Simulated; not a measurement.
GaH$_{2}$OCl: several calculations on one system

Part 1: Relaxation

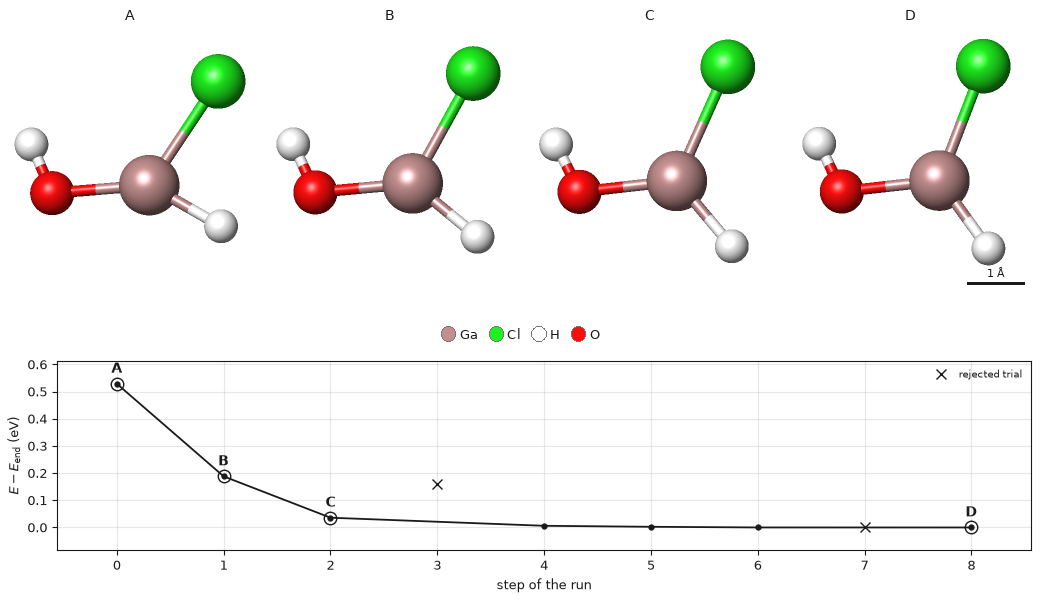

Frames of a relaxation of GaH$_{2}$OCl, marked on the history of the run. A ball-and-stick model, seen at a tilt.

The run was meant to prepare an end point of a later path (reaction) calculation, from a guessed geometry; whether the relaxed structure still is that end point isn't judged here.

These are results of an electronic-structure code, RKS revPBE-D4/def2-mTZVP, not measurements. Set-up: no spin polarisation; force threshold 0.03 eV/Å; at most 50 steps.

### Describe the path.

The energy falls by 0.529 eV in 6 accepted moves (8 points after the start). The largest force component goes from 1.2 to 0.0025 eV/Å. The line search rejected the trial steps at points 3, 7 of the run, counted from 0. An H atom moves most after the best rigid fit: 0.45 Å. Largest moves by element: H 0.45 Å, Cl 0.40 Å, Ga 0.20 Å, O 0.18 Å. Near-neighbour distances that change, for instance: Cl–Ga 2.213 → 2.182 Å, Ga–O 1.791 → 1.804 Å, Ga–H 1.550 → 1.557 Å. Bond angles that change, for instance: Cl–Ga–H 86.2° → 122.8°, H–Ga–O 146.9° → 122.0°, Cl–Ga–O 126.9° → 115.2°. From step 0 to 1: an H atom moves most (0.20 Å), energy −0.341 eV. From step 1 to 2: an H atom moves most (0.19 Å), energy −0.152 eV. From step 2 to 8: the Cl atom moves most (0.09 Å), energy −0.036 eV.

```csv
step,"E − E(0), eV","largest force component, eV/Å",note
0,0.0000,1.1971,
1,-0.3408,0.7238,
2,-0.4929,0.6100,
3,-0.3673,3.0356,rejected
4,-0.5227,0.1644,
5,-0.5263,0.1255,
6,-0.5288,0.0363,
7,-0.5288,0.0151,rejected
8,-0.5289,0.0025,
```

Part 2: Relaxation

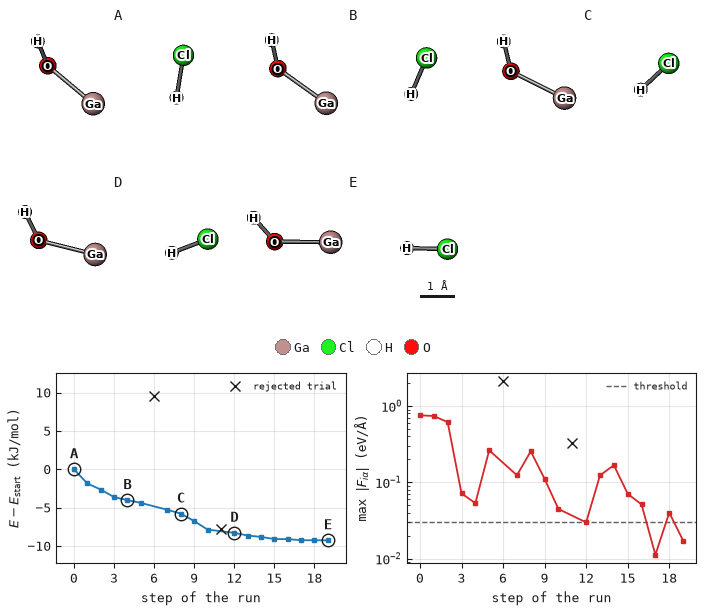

Frames of a relaxation of GaH2OCl, marked on the history of the run. Style: ball-and-stick. Shown at a tilt.

The run was meant to prepare an end point of a later path (reaction) calculation, from a guessed geometry; whether the relaxed structure still is that end point isn't judged here.

Method: RKS revPBE-D4/def2-mTZVP.

Input file:
```yaml
crystal:
  periodic: [false, false, false]
  atoms:
    - { symbol: Ga, position_ang: [-0.052544, 0.206517, -0.99891] }
    - { symbol: Cl, position_ang: [1.736273, -0.256291, 1.906266] }
    - { symbol: H, position_ang: [2.133286, 0.189375, 0.70111] }
    - { symbol: O, position_ang: [-1.864881, -0.118208, -0.887049] }
    - { symbol: H, position_ang: [-2.244834, -0.868093, -0.387716] }
basis:
  gaussian: { orbitals: def2-mTZVP }
hamiltonian:
  xc: revpbe
  dispersion: d4
relax:
  f_tol: 0.03
  max_steps: 50
```

Launched with:
```bash
dft run input.yaml --threads 2 --pin off --max-ram 3072MiB --backend cpu --events-out ev --progress --plain --runs-dir out
```

What happens along the run?

Answer. The atom that moves furthest after the best rigid fit is Cl2 (1.20 Å). Largest moves by element: Cl 1.20 Å, Ga 0.90 Å, H 0.77 Å, O 0.36 Å. Among the contacts that change: Ga1–Cl2 3.443 → 3.814 Å, Cl2–H3 1.345 → 1.327 Å, Ga1–O4 1.845 → 1.835 Å. Over 17 accepted moves (19 points after the start) the energy falls by 9.26 kJ/mol. The largest force component goes from 0.76 to 0.017 eV/Å. The line search rejected the trial steps at points 6, 11 of the run, counted from 0. The forces were under the threshold at step 12 (counted from 0), but the run went on from there. From step 0 to 4: Cl2 moves most (0.30 Å), energy −4.02 kJ/mol. From step 4 to 8: Cl2 moves most (0.28 Å), energy −1.76 kJ/mol. From step 8 to 12: Cl2 moves most (0.37 Å), energy −2.50 kJ/mol. From step 12 to 19: Ga1 moves most (0.39 Å), energy −0.98 kJ/mol.

| step | E − E(0), kJ/mol | largest force component, eV/Å | note |
| --- | --- | --- | --- |
| 0 | 0.00 | 0.7555 |  |
| 1 | -1.83 | 0.7409 |  |
| 2 | -2.64 | 0.6145 |  |
| 3 | -3.61 | 0.0717 |  |
| 4 | -4.02 | 0.0533 |  |
| 5 | -4.38 | 0.2629 |  |
| 6 | 9.58 | 2.1021 | rejected |
| 7 | -5.28 | 0.1238 |  |
| 8 | -5.78 | 0.2549 |  |
| 9 | -6.75 | 0.1110 |  |
| 10 | -7.86 | 0.0447 |  |
| 11 | -7.82 | 0.3266 | rejected |
| 12 | -8.28 | 0.0299 |  |
| 13 | -8.63 | 0.1233 |  |
| 14 | -8.81 | 0.1677 |  |
| 15 | -9.09 | 0.0708 |  |
| 16 | -9.10 | 0.0513 |  |
| 17 | -9.24 | 0.0112 |  |
| 18 | -9.25 | 0.0401 |  |
| 19 | -9.26 | 0.0173 |  |

Limits of the set-up: the start holds two separate molecules, 2.8 Å apart at their closest, whose relative position is a soft coordinate.

Part 3: Path

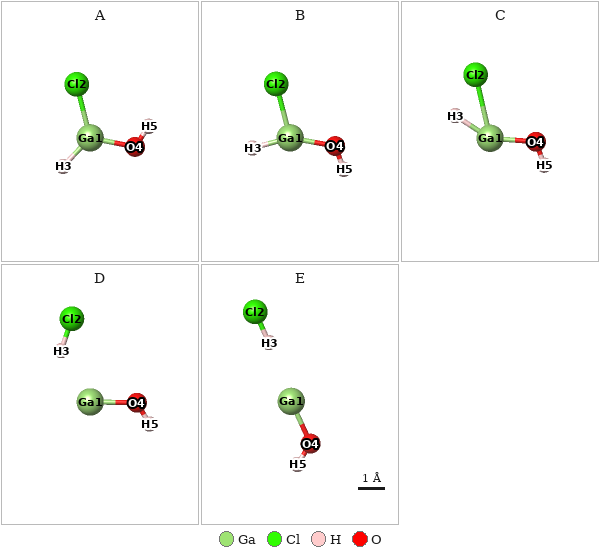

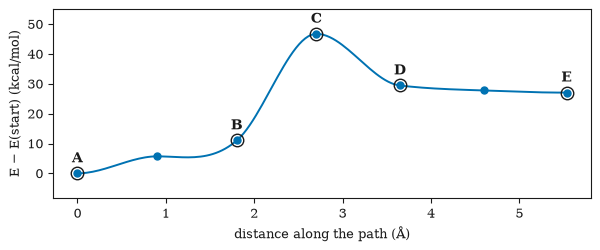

NEB run on GaH$_{2}$OCl. Images are numbered from 0 (start) to 6 (end). Frames A to E are images 0, 2, 3, 4, 6. A ball-and-stick model, seen at a tilt.

Theory: RKS revPBE-D4/def2-mTZVP.

Input file:
```yaml
crystal:
  periodic: [false, false, false]
  atoms:
    - { symbol: Ga, position_ang: [0.464303, -0.062261, -0.027258] }
    - { symbol: Cl, position_ang: [0.506897, -0.26057, 2.145122] }
    - { symbol: H, position_ang: [1.733876, 0.256611, -0.870801] }
    - { symbol: O, position_ang: [-1.154168, -0.294161, -0.788561] }
    - { symbol: H, position_ang: [-1.843607, -0.486319, -0.124803] }
basis:
  gaussian: { orbitals: def2-mTZVP }
hamiltonian:
  xc: revpbe
  dispersion: d4
neb:
  order_check: false
  images: 5
  f_tol: 0.03
  max_iterations: 60
  final_atoms:
    - { symbol: Ga, position_ang: [-0.33628131, -0.18581053, -0.2601207] }
    - { symbol: Cl, position_ang: [2.79131329, 0.19080315, 1.8902652] }
    - { symbol: H, position_ang: [1.72918978, 0.06748853, 1.10460312] }
    - { symbol: O, position_ang: [-1.78949182, -0.36463038, -1.36576757] }
    - { symbol: H, position_ang: [-2.68742894, -0.55455077, -1.03528104] }
  initial_path:
    images:
      - { positions_ang: [[0.464303, -0.062261, -0.027258], [0.506897, -0.26057, 2.145122], [1.733876, 0.256611, -0.870801], [-1.154168, -0.294161, -0.788561], [-1.843607, -0.486319, -0.124803]] }
      - { positions_ang: [[0.30988055, -0.04176854, -0.01852508], [0.85576919, -0.17432789, 2.05719668], [1.74617075, 0.16662347, -0.57286869], [-1.28657937, -0.19424586, -0.82303243], [-1.91794012, -0.60298118, -0.30907149]] }
      - { positions_ang: [[0.1554581, -0.02127608, -0.00979215], [1.20464139, -0.08808578, 1.96927137], [1.7584655, 0.07663594, -0.27493637], [-1.41899075, -0.09433072, -0.85750387], [-1.99227324, -0.71964335, -0.49333997]] }
      - { positions_ang: [[0.00103564, -0.00078362, -0.00105923], [1.55351358, -0.00184367, 1.88134605], [1.77076025, -0.01335159, 0.02299594], [-1.55140212, 0.00558441, -0.8919753], [-2.06660636, -0.83630553, -0.67760846]] }
      - { positions_ang: [[-0.11140334, -0.06245926, -0.08741305], [1.96611349, 0.06237194, 1.8843191], [1.75690343, 0.01359511, 0.38353166], [-1.63076535, -0.11782052, -1.04990606], [-2.27354722, -0.74238728, -0.79683265]] }
      - { positions_ang: [[-0.22384232, -0.1241349, -0.17376688], [2.37871339, 0.12658754, 1.88729215], [1.7430466, 0.04054182, 0.74406739], [-1.71012859, -0.24122545, -1.20783681], [-2.48048808, -0.64846902, -0.91605685]] }
      - { positions_ang: [[-0.33628131, -0.18581053, -0.2601207], [2.79131329, 0.19080315, 1.8902652], [1.72918978, 0.06748853, 1.10460312], [-1.78949182, -0.36463038, -1.36576757], [-2.68742894, -0.55455077, -1.03528104]] }
```

Launched with:
```bash
dft run input.yaml --threads 2 --pin off --max-ram 3072MiB --backend cpu --events-out ev --progress --plain --runs-dir out
```

Read off the barrier and say what moves.

The energy climbs by 46.7 kcal/mol to image 3 and then falls by 19.7 kcal/mol, so the end point sits at +27.1 kcal/mol. Breaking: Ga1–Cl2 (2.18 → 2.58 at the top → 3.81 Å), Ga1–H3 (1.56 → 1.64 at the top → 2.49 Å). Forming: Cl2–H3 (3.30 → 1.81 at the top → 1.33 Å). The band converged in 15 iterations. The largest component of the band force went from 3 to 0.024 eV/Å. The climbing image converged on the top of the path. Its vibrational analysis gives one imaginary mode (856i cm⁻¹), as a transition state must have.

The run took 53 s on 2 threads of Intel(R) Xeon(R) 6975P-C (Granite Rapids), with other jobs on the host, peak memory 0.16 GiB.
